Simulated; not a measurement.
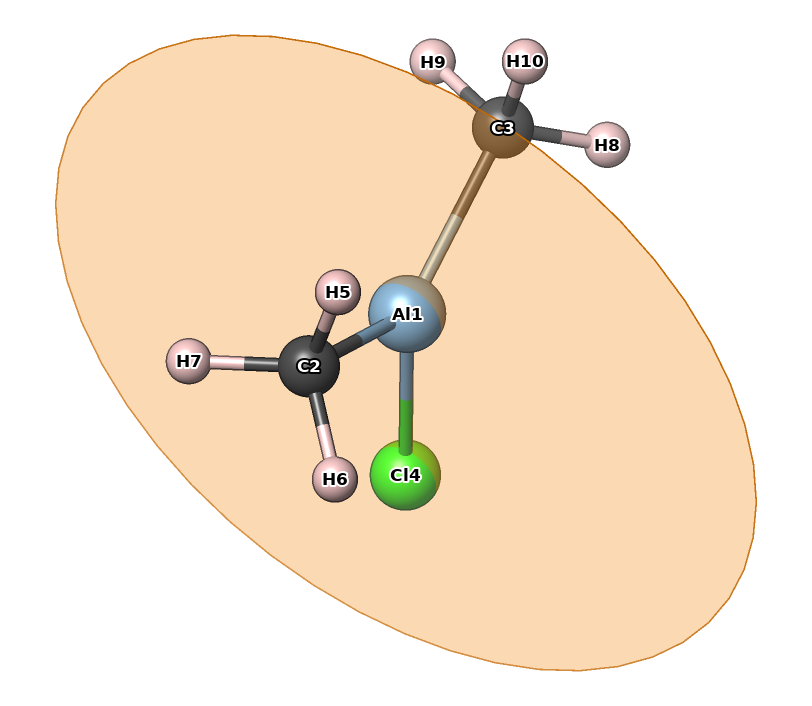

A disc through the centre of mass is drawn in. Distant atoms are faded towards the background colour. Computed geometry: PBE0-D4/def2-TZVP optimisation.

Question: Is the plane of the disc a mirror plane of the structure?

Answer: Yes. The reflection leaves Al1, Cl4 in place and moves C2 ↔ C3; H5 ↔ H10; H6 ↔ H8; H7 ↔ H9. The point group is Cs.

Timing: the PBE0-D4/def2-TZVP relaxation behind this (10 atoms in its input) took 14 s of wall time on 8 threads of Intel Xeon 6975P-C. The host was shared with other jobs. The program was a development build.
